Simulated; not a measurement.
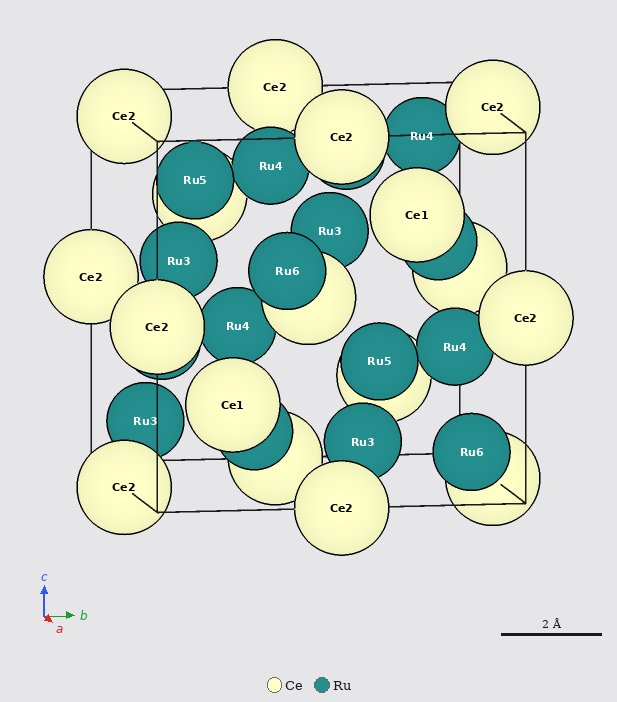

The input geometry (spheres-only view of the cell 4 times as large as that of the calculation, set on its symmetry axes, seen slightly off an axis; atoms are numbered from 1 in the order of the input). An atom can appear more than once, as a periodic image.

## Single-point calculation, with input and output: CeRu$_{2}$ (part 1 of 4)

System: CeRu$_{2}$ (6 atoms in the cell).
Method: DFT, r2SCAN, plane waves, PAW, Ueff = 5 eV on Ce f.

The structure was built on a prototype by a generator; it need not be a known phase. The run did not end well. Figures and captions count atoms from 1; the log counts them from 0 in places.

Output:
```
Ce: projections on atomic orbitals take those of the free atom [Kr 4d10] 4f1 5s2 5p6 5d1 6s2, of charge +0.00 (hamiltonian.pseudopotentials.projection_atoms); the dataset's partial waves leave at most 1.4e-5 of an orbital's norm unspanned inside its sphere
Ru: projections on atomic orbitals take those of the free atom [Ar 3d10] 4s2 4p6 4d7 5s1, of charge +0.00 (hamiltonian.pseudopotentials.projection_atoms); the dataset's partial waves leave at most 8.1e-6 of an orbital's norm unspanned inside its sphere
band count auto-derived: 63, from the close of a first SCF at 54 (N_el = 88.0; filled up to band 44; 54 by the electrons, moments and atoms)
Engine: dft, aarch64-unknown-linux-gnu
Pseudopotentials: kind: paw
Pseudopotential: Ce, paw, valence charge 12, recommended cutoff 500 eV (meta_gga), Ce.paw
Pseudopotential: Ru, paw, valence charge 16, recommended cutoff 500 eV (meta_gga), Ru.paw
Functional definition: r2SCAN
  parameter k0 = 0.174
  parameter k1 = 0.065
  parameter a1 = 4.9479
  exchange = r2scan_x(k0 = k0, k1 = k1, a1 = a1)
  correlation = r2scan_c
Crystal: 6 atoms, lattice volume = 106.511 Å³
Basis set: ecut = 500 eV, 2733 PW (Γ), exchange–correlation on 160×160×160 points (64 copies of the dense FFT grid, shifted against one another)
Bands: 54, of which v1, the nominal top of the filled ones, is band 44 counted from 1 (43 counted from 0)
Symmetry: 48 space group operations
Space group: Fd-3m (ITA 227), of the structure as read, at distance tolerance 4.7e-5 Å
Magnetic group: BNS 227.128 (UNI 1630), of the structure as read, at distance tolerance 4.7e-5 Å
k-points: 16 of 216
Non-local potential: Ce, projectors of the file, l = 0: 3, l = 1: 2, l = 2: 2, l = 3: 3
Non-local potential: Ru, projectors of the file, l = 0: 3, l = 1: 2, l = 2: 2, l = 3: 1
PAW form: soft (Blöchl's): semilocal exchange-correlation on the pseudo side does not see the compensation charge
PAW frozen core: Ce, regenerated for the run's functional (the file was generated under x = pbe(κ = 0.804, μ = 0.2195149727645171), c = pbe(β = 0.06672455060314922))
PAW frozen core: Ru, regenerated for the run's functional (the file was generated under x = pbe(κ = 0.804, μ = 0.2195149727645171), c = pbe(β = 0.06672455060314922))
PAW one-centre angular grid: Ce, 2702 points (default); XC on 160 Gauss nodes
PAW one-centre angular grid: Ru, 590 points (default); XC on 160 Gauss nodes
Initial density: superposition of atomic densities (chi_scale 0.1, normalization cell, long waves kept (reshape's long-wave potential 0.00 eV rms))
Starting moments: Σ|m| = 2 μB on 2 of 6 sites
Initial wavefunctions: pseudopotential atomic-orbital guess
Functional: x = r2scan, c = r2scan; τ floored in thin density (d = 2e-4 eV/Å³)
SCF iter   1: F=—  HF=-36754.854534 eV  |F-HF|=—  |Δ(HF+E_count)|=         —  Δρ=1.16e-1 (↑1.16e-1 ↓1.11e-1)  dr2=4.26e1  dr2_τ=3.05e-1  dr2_m=3.39e-1  M=0.291 μB ∫|m|=0.686 μB  β_m=0.30  ethr=3.10e-3  ⟨swp⟩=7.5  Hψ=6807  notcnv=0
preconditioner: auto → Kerker (q_TF=auto, 2.643 Å⁻¹)  [metal: Δε(μ)=0.023 eV  Ē_g=8.365 eV  σ=0.050 eV  W_gap=0.25  n_scr=26 (ndim 8)  ℏωp=25.9 eV  f_vac=0.001  D(μ)=5.34/eV (n_scr^D=58)]
spin=Collinear: Kerker preconditioning applied to the charge; magnetization (m = ρ↑ − ρ↓) channel mixes plain (no charge-response kernel on spin).
SCF iter   2: F=—  HF=-36745.890057 eV  |F-HF|=—  |Δ(HF+E_count)|=    8.96e0  Δρ=7.20e-2 (↑7.20e-2 ↓6.92e-2)  dr2=1.32e1  dr2_τ=1.55e-1  dr2_m=1.78e-1  M=0.344 μB ∫|m|=0.541 μB  β_m=0.30  ethr=3.10e-3  ⟨swp⟩=4.2  Hψ=3784  notcnv=0  defer=124  κ⁻¹=1.0e0(r=1)
SCF iter   3: F=—  HF=-36743.330844 eV  |F-HF|=—  |Δ(HF+E_count)|=    2.56e0  Δρ=3.65e-2 (↑3.65e-2 ↓2.98e-2)  dr2=6.90e0  dr2_τ=9.60e-2  dr2_m=1.60e-1  M=0.614 μB ∫|m|=1.062 μB  β_m=0.30  ethr=3.10e-3  ⟨swp⟩=11.3  Hψ=7448  notcnv=0  defer=122  κ⁻¹=5.6e-1(r=2)
SCF iter   4: F=—  HF=-36743.366358 eV  |F-HF|=—  |Δ(HF+E_count)|=   3.55e-2  Δρ=1.58e-2 (↑1.58e-2 ↓1.53e-2)  dr2=5.31e-1  dr2_τ=4.02e-2  dr2_m=5.10e-2  M=0.374 μB ∫|m|=0.821 μB  β_m=0.30  ethr=3.10e-3  ⟨swp⟩=7.7  Hψ=3861  notcnv=0  defer=105  κ⁻¹=8.8e-4(r=3)
SCF iter   5: F=—  HF=-36743.786733 eV  |F-HF|=—  |Δ(HF+E_count)|=   4.20e-1  Δρ=1.20e-2 (↑1.20e-2 ↓9.32e-3)  dr2=6.04e-1  dr2_τ=1.33e-2  dr2_m=3.37e-2  M=0.133 μB ∫|m|=0.635 μB  β_m=0.30  ethr=6.03e-4  ⟨swp⟩=7.8  Hψ=4326  notcnv=0  defer=126  κ⁻¹=1.9e-4(r=4)
SCF iter   6: F=—  HF=-36743.813599 eV  |F-HF|=—  |Δ(HF+E_count)|=   2.69e-2  Δρ=6.58e-3 (↑6.58e-3 ↓4.57e-3)  dr2=1.15e-1  dr2_τ=6.14e-3  dr2_m=1.39e-2  M=0.219 μB ∫|m|=0.751 μB  β_m=0.30  ethr=6.03e-4  ⟨swp⟩=5.8  Hψ=3276  notcnv=0  defer=105  κ⁻¹=1.6e-5(r=5)
SCF iter   7: F=—  HF=-36743.824997 eV  |F-HF|=—  |Δ(HF+E_count)|=   1.14e-2  Δρ=6.36e-3 (↑6.36e-3 ↓4.69e-3)  dr2=1.55e-1  dr2_τ=5.83e-4  dr2_m=7.56e-3  M=0.180 μB ∫|m|=0.749 μB  β_m=0.30  ethr=1.31e-4  ⟨swp⟩=4.6  Hψ=2775  notcnv=0  defer=108  κ⁻¹=1.3e-6(r=6)
SCF iter   8: F=—  HF=-36743.845924 eV  |F-HF|=—  |Δ(HF+E_count)|=   2.09e-2  Δρ=1.19e-2 (↑1.19e-2 ↓7.60e-3)  dr2=6.56e-1  dr2_τ=1.16e-3  dr2_m=8.44e-3  M=0.224 μB ∫|m|=0.835 μB  β_m=1.00  ethr=1.31e-4  ⟨swp⟩=6.5  Hψ=2952  notcnv=0  defer=110  κ⁻¹=5.7e-7(r=7)
SCF iter   9: F=—  HF=-36743.825555 eV  |F-HF|=—  |Δ(HF+E_count)|=   2.04e-2  Δρ=6.71e-3 (↑6.71e-3 ↓2.49e-3)  dr2=9.01e-2  dr2_τ=5.33e-3  dr2_m=1.18e-2  M=-0.027 μB ∫|m|=0.700 μB  β_m=0.30  ethr=1.31e-4  ⟨swp⟩=7.4  Hψ=3730  notcnv=0  defer=108  κ⁻¹=3.9e-7(r=8)
SCF iter  10: F=—  HF=-36743.839321 eV  |F-HF|=—  |Δ(HF+E_count)|=   1.38e-2  Δρ=7.75e-3 (↑7.75e-3 ↓4.85e-3)  dr2=2.67e-1  dr2_τ=2.09e-3  dr2_m=3.59e-3  M=0.060 μB ∫|m|=0.830 μB  β_m=1.00  ethr=1.02e-4  ⟨swp⟩=7.1  Hψ=3530  notcnv=0  defer=92  κ⁻¹=1.9e-7(r=8)
SCF iter  11: F=—  HF=-36743.829231 eV  |F-HF|=—  |Δ(HF+E_count)|=   1.01e-2  Δρ=2.06e-3 (↑1.24e-3 ↓2.06e-3)  dr2=2.53e-3  dr2_τ=1.36e-3  dr2_m=2.41e-3  M=-0.068 μB ∫|m|=0.810 μB  β_m=0.30  ethr=1.02e-4  ⟨swp⟩=5.6  Hψ=2789  notcnv=0  defer=107  κ⁻¹=7.1e-7(r=8)
SCF iter  12: F=—  HF=-36743.831656 eV  |F-HF|=—  |Δ(HF+E_count)|=   2.42e-3  Δρ=1.17e-3 (↑1.11e-3 ↓1.17e-3)  dr2=8.49e-5  dr2_τ=5.19e-5  dr2_m=1.26e-3  M=-0.100 μB ∫|m|=0.827 μB  β_m=0.30  ethr=2.87e-6  ⟨swp⟩=3.6  Hψ=3206  notcnv=0  defer=94  κ⁻¹=1.6e-7(r=8)
SCF iter  13: F=—  HF=-36743.832762 eV  |F-HF|=—  |Δ(HF+E_count)|=   1.11e-3  Δρ=1.09e-3 (↑1.09e-3 ↓1.07e-3)  dr2=1.42e-4  dr2_τ=2.77e-5  dr2_m=1.11e-3  M=-0.125 μB ∫|m|=0.845 μB  β_m=0.30  ethr=9.64e-8  ⟨swp⟩=4.3  Hψ=4070  notcnv=0  defer=87  κ⁻¹=6.8e-8(r=8)
SCF iter  14: F=—  HF=-36743.833674 eV  |F-HF|=—  |Δ(HF+E_count)|=   9.12e-4  Δρ=1.05e-3 (↑1.05e-3 ↓1.03e-3)  dr2=1.08e-5  dr2_τ=2.37e-5  dr2_m=1.05e-3  M=-0.150 μB ∫|m|=0.865 μB  β_m=0.30  ethr=9.64e-8  ⟨swp⟩=4.7  Hψ=3989  notcnv=0  defer=86  κ⁻¹=5.5e-8(r=8)
SCF iter  15: F=—  HF=-36743.834481 eV  |F-HF|=—  |Δ(HF+E_count)|=   8.07e-4  Δρ=1.01e-3 (↑1.01e-3 ↓1.01e-3)  dr2=3.17e-5  dr2_τ=2.11e-5  dr2_m=9.94e-4  M=-0.172 μB ∫|m|=0.888 μB  β_m=0.30  ethr=1.22e-8  ⟨swp⟩=4.9  Hψ=4397  notcnv=0  defer=84
Mixer restart at iter 15: flushing history
spin-set hold released at iteration 15 (site moments contracting): the magnetisation degrees of freedom join the quasi-Newton model from the next iteration; the mixer history was flushed
SCF iter  16: F=—  HF=-36743.835233 eV  |F-HF|=—  |Δ(HF+E_count)|=   7.52e-4  Δρ=1.02e-3 (↑9.97e-4 ↓1.02e-3)  dr2=3.02e-5  dr2_τ=1.97e-5  dr2_m=9.91e-4  M=-0.194 μB ∫|m|=0.912 μB  β_m=0.39  ethr=1.22e-8  ⟨swp⟩=5.1  Hψ=4582  notcnv=0  defer=83  κ⁻¹=1.0e0(r=1)
SCF iter  17: F=—  HF=-36743.835959 eV  |F-HF|=—  |Δ(HF+E_count)|=   7.26e-4  Δρ=1.02e-3 (↑1.02e-3 ↓9.36e-4)  dr2=9.51e-5  dr2_τ=2.20e-5  dr2_m=9.22e-4  M=-0.214 μB ∫|m|=0.942 μB  β_m=0.80  ethr=1.22e-8  ⟨swp⟩=4.6  Hψ=4252  notcnv=0  defer=80  κ⁻¹=1.3e-1(r=2)
SCF iter  18: F=—  HF=-36743.838033 eV  |F-HF|=—  |Δ(HF+E_count)|=   2.07e-3  Δρ=9.17e-4 (↑9.17e-4 ↓8.60e-4)  dr2=2.23e-5  dr2_τ=4.46e-5  dr2_m=7.64e-4  M=-0.285 μB ∫|m|=1.039 μB  β_m=1.20  ethr=1.22e-8  ⟨swp⟩=6.6  Hψ=6298  notcnv=0  defer=86  κ⁻¹=1.9e-2(r=3)
SCF iter  19: F=—  HF=-36743.839812 eV  |F-HF|=—  |Δ(HF+E_count)|=   1.78e-3  Δρ=6.88e-4 (↑6.22e-4 ↓6.88e-4)  dr2=2.74e-5  dr2_τ=5.13e-5  dr2_m=4.09e-4  M=-0.389 μB ∫|m|=1.221 μB  β_m=1.20  ethr=1.22e-8  ⟨swp⟩=6.7  Hψ=6482  notcnv=0  defer=83  κ⁻¹=7.3e-3(r=4)
SCF iter  20: F=—  HF=-36743.842473 eV  |F-HF|=—  |Δ(HF+E_count)|=   2.66e-3  Δρ=4.95e-4 (↑4.10e-4 ↓4.95e-4)  dr2=2.05e-4  dr2_τ=1.56e-5  dr2_m=1.47e-4  M=-0.537 μB ∫|m|=1.512 μB  β_m=1.20  ethr=1.22e-8  ⟨swp⟩=7.3  Hψ=7156  notcnv=0  defer=82  κ⁻¹=5.6e-3(r=5)
SCF iter  21: F=—  HF=-36743.843114 eV  |F-HF|=—  |Δ(HF+E_count)|=   6.41e-4  Δρ=4.74e-4 (↑4.49e-4 ↓4.74e-4)  dr2=1.33e-4  dr2_τ=1.62e-5  dr2_m=1.62e-4  M=-0.542 μB ∫|m|=1.535 μB  β_m=1.20  ethr=1.22e-8  ⟨swp⟩=4.1  Hψ=4050  notcnv=0  defer=81  κ⁻¹=1.7e-3(r=6)
SCF iter  22: F=—  HF=-36743.839142 eV  |F-HF|=—  |Δ(HF+E_count)|=   3.97e-3  Δρ=5.38e-4 (↑4.53e-4 ↓5.38e-4)  dr2=2.39e-4  dr2_τ=1.74e-5  dr2_m=1.67e-4  M=-0.481 μB ∫|m|=1.338 μB  β_m=1.20  ethr=1.22e-8  ⟨swp⟩=6.8  Hψ=6286  notcnv=0  defer=80  κ⁻¹=3.9e-4(r=7)
SCF iter  23: F=—  HF=-36743.836931 eV  |F-HF|=—  |Δ(HF+E_count)|=   2.21e-3  Δρ=5.66e-4 (↑4.57e-4 ↓5.66e-4)  dr2=3.26e-4  dr2_τ=1.91e-5  dr2_m=1.63e-4  M=-0.451 μB ∫|m|=1.222 μB  β_m=1.20  ethr=1.22e-8  ⟨swp⟩=5.8  Hψ=5897  notcnv=0  defer=78  κ⁻¹=2.5e-4(r=8)
SCF iter  24: F=—  HF=-36743.837176 eV  |F-HF|=—  |Δ(HF+E_count)|=   2.45e-4  Δρ=5.85e-4 (↑4.47e-4 ↓5.85e-4)  dr2=3.25e-4  dr2_τ=2.08e-5  dr2_m=1.75e-4  M=-0.456 μB ∫|m|=1.211 μB  β_m=1.20  ethr=1.22e-8  ⟨swp⟩=4.1  Hψ=3334  notcnv=0  defer=80  κ⁻¹=2.7e-4(r=8)
SCF iter  25: F=—  HF=-36743.837897 eV  |F-HF|=—  |Δ(HF+E_count)|=   7.22e-4  Δρ=5.05e-4 (↑5.05e-4 ↓3.86e-4)  dr2=2.58e-4  dr2_τ=7.46e-6  dr2_m=1.19e-4  M=-0.591 μB ∫|m|=1.265 μB  β_m=1.20  ethr=1.22e-8  ⟨swp⟩=6.8  Hψ=6556  notcnv=0  defer=83  κ⁻¹=7.9e-4(r=8)
SCF iter  26: F=—  HF=-36743.836912 eV  |F-HF|=—  |Δ(HF+E_count)|=   9.85e-4  Δρ=1.15e-3 (↑1.15e-3 ↓3.58e-4)  dr2=3.05e-3  dr2_τ=2.14e-5  dr2_m=2.08e-4  M=-0.611 μB ∫|m|=0.958 μB  β_m=1.20  ethr=1.22e-8  ⟨swp⟩=8.4  Hψ=7744  notcnv=0  defer=99  κ⁻¹=7.9e-5(r=8)
SCF iter  27: F=—  HF=-36743.835939 eV  |F-HF|=—  |Δ(HF+E_count)|=   9.74e-4  Δρ=1.17e-3 (↑1.17e-3 ↓3.24e-4)  dr2=3.09e-3  dr2_τ=1.74e-5  dr2_m=2.08e-4  M=-0.632 μB ∫|m|=0.880 μB  β_m=1.20  ethr=1.22e-8  ⟨swp⟩=6.5  Hψ=5840  notcnv=0  defer=89  κ⁻¹=7.6e-5(r=8)
SCF iter  28: F=—  HF=-36743.834224 eV  |F-HF|=—  |Δ(HF+E_count)|=   1.71e-3  Δρ=1.55e-3 (↑1.55e-3 ↓6.99e-4)  dr2=7.85e-3  dr2_τ=3.45e-5  dr2_m=2.01e-4  M=-0.610 μB ∫|m|=0.715 μB  β_m=1.20  ethr=1.22e-8  ⟨swp⟩=7.8  Hψ=7115  notcnv=0  defer=96  κ⁻¹=4.3e-5(r=8)
SCF iter  29: F=—  HF=-36743.836259 eV  |F-HF|=—  |Δ(HF+E_count)|=   2.03e-3  Δρ=7.62e-4 (↑7.62e-4 ↓3.66e-4)  dr2=2.59e-4  dr2_τ=8.87e-6  dr2_m=2.82e-4  M=-0.656 μB ∫|m|=0.912 μB  β_m=1.20  ethr=1.22e-8  ⟨swp⟩=8.0  Hψ=7253  notcnv=0  defer=87  κ⁻¹=7.2e-6(r=8)
SCF iter  30: F=—  HF=-36743.837608 eV  |F-HF|=—  |Δ(HF+E_count)|=   1.35e-3  Δρ=5.56e-4 (↑5.56e-4 ↓4.69e-4)  dr2=1.40e-4  dr2_τ=1.73e-5  dr2_m=2.04e-4  M=-0.590 μB ∫|m|=1.072 μB  β_m=1.20  ethr=1.22e-8  ⟨swp⟩=8.0  Hψ=6905  notcnv=0  defer=101  κ⁻¹=9.5e-6(r=8)
SCF iter  31: F=—  HF=-36743.835406 eV  |F-HF|=—  |Δ(HF+E_count)|=   2.20e-3  Δρ=7.06e-4 (↑7.06e-4 ↓3.70e-4)  dr2=5.98e-4  dr2_τ=2.26e-5  dr2_m=1.78e-4  M=-0.572 μB ∫|m|=0.869 μB  β_m=1.20  ethr=1.22e-8  ⟨swp⟩=7.8  Hψ=7034  notcnv=0  defer=86  κ⁻¹=5.2e-6(r=8)
SCF iter  32: F=—  HF=-36743.835167 eV  |F-HF|=—  |Δ(HF+E_count)|=   2.39e-4  Δρ=9.11e-4 (↑9.11e-4 ↓1.72e-4)  dr2=1.16e-3  dr2_τ=1.22e-5  dr2_m=2.07e-4  M=-0.655 μB ∫|m|=0.818 μB  β_m=1.20  ethr=1.22e-8  ⟨swp⟩=7.8  Hψ=6901  notcnv=0  defer=97  κ⁻¹=3.1e-5(r=8)
SCF iter  33: F=—  HF=-36743.837296 eV  |F-HF|=—  |Δ(HF+E_count)|=   2.13e-3  Δρ=7.66e-4 (↑7.66e-4 ↓2.30e-4)  dr2=5.06e-4  dr2_τ=1.14e-5  dr2_m=2.03e-4  M=-0.666 μB ∫|m|=1.018 μB  β_m=1.20  ethr=1.22e-8  ⟨swp⟩=7.6  Hψ=6723  notcnv=0  defer=82  κ⁻¹=5.6e-5(r=8)
SCF iter  34: F=—  HF=-36743.828798 eV  |F-HF|=—  |Δ(HF+E_count)|=   8.50e-3  Δρ=2.31e-3 (↑1.73e-3 ↓2.31e-3)  dr2=2.59e-2  dr2_τ=7.79e-5  dr2_m=1.29e-4  M=-0.549 μB ∫|m|=0.622 μB  β_m=1.20  ethr=1.22e-8  ⟨swp⟩=10.4  Hψ=10309  notcnv=0  defer=110  κ⁻¹=1.6e-5(r=8)
SCF iter  35: F=—  HF=-36743.849310 eV  |F-HF|=—  |Δ(HF+E_count)|=   2.05e-2  Δρ=2.44e-3 (↑2.44e-3 ↓7.08e-4)  dr2=5.70e-3  dr2_τ=3.56e-5  dr2_m=2.31e-3  M=-0.522 μB ∫|m|=1.788 μB  β_m=1.20  ethr=1.22e-8  ⟨swp⟩=11.5  Hψ=12047  notcnv=0  defer=118  κ⁻¹=2.5e-5(r=8)
SCF iter  36: F=—  HF=-36743.829848 eV  |F-HF|=—  |Δ(HF+E_count)|=   1.95e-2  Δρ=3.23e-3 (↑3.23e-3 ↓2.69e-3)  dr2=5.66e-2  dr2_τ=1.74e-4  dr2_m=2.77e-4  M=-0.665 μB ∫|m|=0.730 μB  β_m=1.20  ethr=1.22e-8  ⟨swp⟩=11.6  Hψ=11388  notcnv=0  defer=119  κ⁻¹=1.2e-5(r=8)
SCF iter  37: F=—  HF=-36743.832344 eV  |F-HF|=—  |Δ(HF+E_count)|=   2.50e-3  Δρ=2.90e-4 (↑2.85e-4 ↓2.90e-4)  dr2=5.45e-5  dr2_τ=4.84e-6  dr2_m=5.15e-5  M=-0.614 μB ∫|m|=0.661 μB  β_m=1.20  ethr=1.22e-8  ⟨swp⟩=8.9  Hψ=8412  notcnv=0  defer=105  κ⁻¹=7.2e-6(r=8)
SCF iter  38: F=—  HF=-36743.833773 eV  |F-HF|=—  |Δ(HF+E_count)|=   1.43e-3  Δρ=2.61e-3 (↑1.38e-3 ↓2.61e-3)  dr2=2.57e-2  dr2_τ=1.03e-4  dr2_m=4.90e-4  M=-0.604 μB ∫|m|=0.689 μB  β_m=1.20  ethr=1.22e-8  ⟨swp⟩=8.3  Hψ=7938  notcnv=0  defer=95  κ⁻¹=5.8e-6(r=8)
SCF iter  39: F=—  HF=-36743.832997 eV  |F-HF|=—  |Δ(HF+E_count)|=   7.76e-4  Δρ=2.56e-3 (↑1.04e-3 ↓2.56e-3)  dr2=2.10e-2  dr2_τ=6.04e-5  dr2_m=5.87e-4  M=-0.616 μB ∫|m|=0.727 μB  β_m=1.20  ethr=1.22e-8  ⟨swp⟩=10.4  Hψ=9833  notcnv=0  defer=107  κ⁻¹=3.5e-6(r=8)
SCF iter  40: F=—  HF=-36743.832092 eV  |F-HF|=—  |Δ(HF+E_count)|=   9.05e-4  Δρ=1.09e-3 (↑8.15e-4 ↓1.09e-3)  dr2=5.79e-3  dr2_τ=1.87e-5  dr2_m=4.21e-5  M=-0.616 μB ∫|m|=0.670 μB  β_m=1.20  ethr=1.22e-8  ⟨swp⟩=8.3  Hψ=7759  notcnv=0  defer=89  κ⁻¹=2.7e-6(r=8)
SCF iter  41: F=—  HF=-36743.833210 eV  |F-HF|=—  |Δ(HF+E_count)|=   1.12e-3  Δρ=2.25e-3 (↑1.16e-3 ↓2.25e-3)  dr2=1.92e-2  dr2_τ=6.85e-5  dr2_m=3.31e-4  M=-0.644 μB ∫|m|=0.714 μB  β_m=1.20  ethr=1.22e-8  ⟨swp⟩=7.8  Hψ=7451  notcnv=0  defer=81  κ⁻¹=5.5e-6(r=8)
SCF iter  42: F=—  HF=-36743.832485 eV  |F-HF|=—  |Δ(HF+E_count)|=   7.25e-4  Δρ=1.38e-3 (↑5.68e-4 ↓1.38e-3)  dr2=6.14e-3  dr2_τ=1.85e-5  dr2_m=1.67e-4  M=-0.642 μB ∫|m|=0.725 μB  β_m=1.20  ethr=1.22e-8  ⟨swp⟩=8.9  Hψ=8131  notcnv=0  defer=87  κ⁻¹=2.5e-6(r=8)
SCF iter  43: F=—  HF=-36743.832244 eV  |F-HF|=—  |Δ(HF+E_count)|=   2.41e-4  Δρ=6.09e-4 (↑4.04e-4 ↓6.09e-4)  dr2=1.68e-3  dr2_τ=5.66e-6  dr2_m=1.46e-5  M=-0.640 μB ∫|m|=0.701 μB  β_m=1.20  ethr=1.22e-8  ⟨swp⟩=7.3  Hψ=6913  notcnv=0  defer=77  κ⁻¹=1.5e-6(r=8)
SCF iter  44: F=—  HF=-36743.832237 eV  |F-HF|=—  |Δ(HF+E_count)|=   7.60e-6  Δρ=3.38e-4 (↑2.79e-4 ↓3.38e-4)  dr2=6.09e-4  dr2_τ=2.18e-6  dr2_m=4.66e-6  M=-0.642 μB ∫|m|=0.704 μB  β_m=1.20  ethr=1.22e-8  ⟨swp⟩=5.1  Hψ=4585  notcnv=0  defer=71  κ⁻¹=3.3e-7(r=8)
SCF iter  45: F=—  HF=-36743.832286 eV  |F-HF|=—  |Δ(HF+E_count)|=   4.95e-5  Δρ=3.84e-4 (↑1.53e-4 ↓3.84e-4)  dr2=4.82e-4  dr2_τ=1.81e-6  dr2_m=1.33e-5  M=-0.656 μB ∫|m|=0.718 μB  β_m=1.20  ethr=1.22e-8  ⟨swp⟩=4.8  Hψ=4296  notcnv=0  defer=71  κ⁻¹=3.4e-7(r=8)
SCF iter  46: F=—  HF=-36743.832268 eV  |F-HF|=—  |Δ(HF+E_count)|=   1.85e-5  Δρ=7.71e-5 (↑3.72e-5 ↓7.71e-5)  dr2=2.15e-5  dr2_τ=1.03e-7  dr2_m=5.11e-7  M=-0.661 μB ∫|m|=0.726 μB  β_m=1.20  ethr=1.22e-8  ⟨swp⟩=5.7  Hψ=4665  notcnv=0  defer=73  κ⁻¹=7.6e-8(r=8)
SCF iter  47: F=—  HF=-36743.832268 eV  |F-HF|=—  |Δ(HF+E_count)|=   7.97e-7  Δρ=8.71e-6 (↑5.57e-6 ↓8.71e-6)  dr2=3.50e-7  dr2_τ=2.41e-9  dr2_m=5.77e-9  M=-0.664 μB ∫|m|=0.730 μB  β_m=1.20  ethr=1.22e-8  ⟨swp⟩=3.3  Hψ=2367  notcnv=0  defer=70  κ⁻¹=9.2e-8(r=8)
```

Run time: the run behind this (6 atoms in its input) was stopped at its time limit after 5.2 min of wall time on 4 threads of Arm Neoverse V2, with a peak memory of 1.9 GiB. Command: `dft run input.yaml --threads 4 --pin off --max-ram 7168MiB --backend cpu --events-out ev --progress --plain --runs-dir out`. The host was shared, and the program was a development build.
